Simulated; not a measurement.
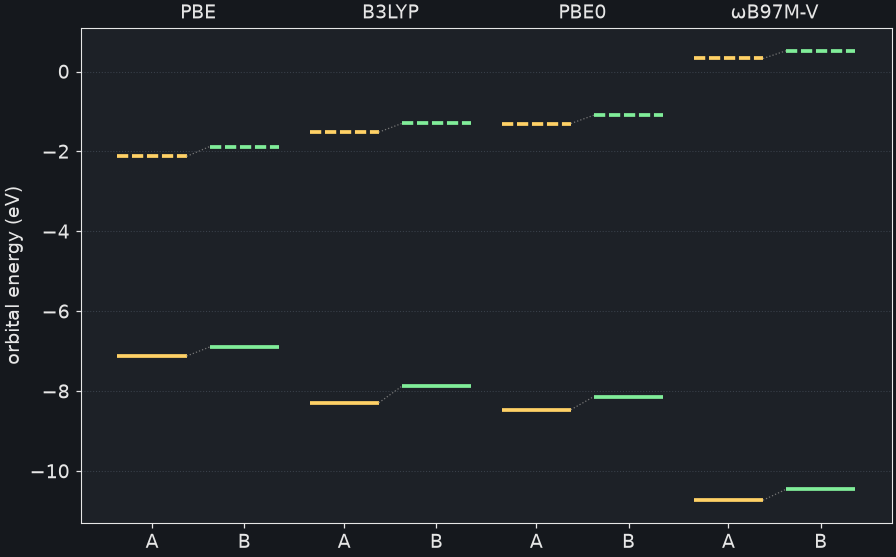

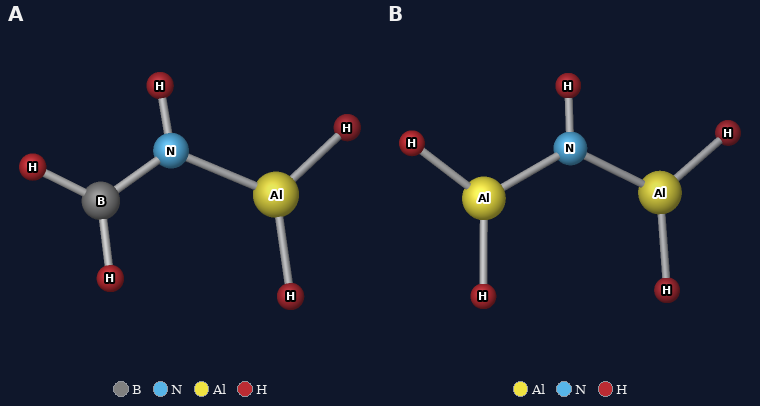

One change: A, AlBNH₅ (SMILES B[NH][AlH2]), becomes B, Al₂NH₅ (SMILES [AlH2][NH][AlH2]). BH₂ on N is replaced by AlH₂. HOMO (solid) and LUMO (dashed) computed in def2-TZVPP at PBE0-D4/def2-TZVP geometries, both minima by their frequencies, gas phase. Empty levels above zero depend strongly on the basis.

What does the change do to HOMO and LUMO?

PBE: the HOMO rises by 0.23 eV, the LUMO rises by 0.25 eV, and the separation goes from 5.00 to 5.02 eV. B3LYP: the HOMO rises by 0.42 eV, the LUMO rises by 0.22 eV, and the separation goes from 6.77 to 6.58 eV. PBE0: the HOMO rises by 0.33 eV, the LUMO rises by 0.21 eV, and the separation goes from 7.16 to 7.04 eV. ωB97M-V: the HOMO rises by 0.27 eV, the LUMO rises by 0.19 eV, and the separation goes from 11.05 to 10.97 eV.

Do the functionals agree on the effect?

They agree on the direction for both levels; the HOMO shift lies between 0.23 and 0.42 eV and the LUMO shift between 0.19 and 0.25 eV, while the separations themselves differ by up to 6.1 eV between functionals.
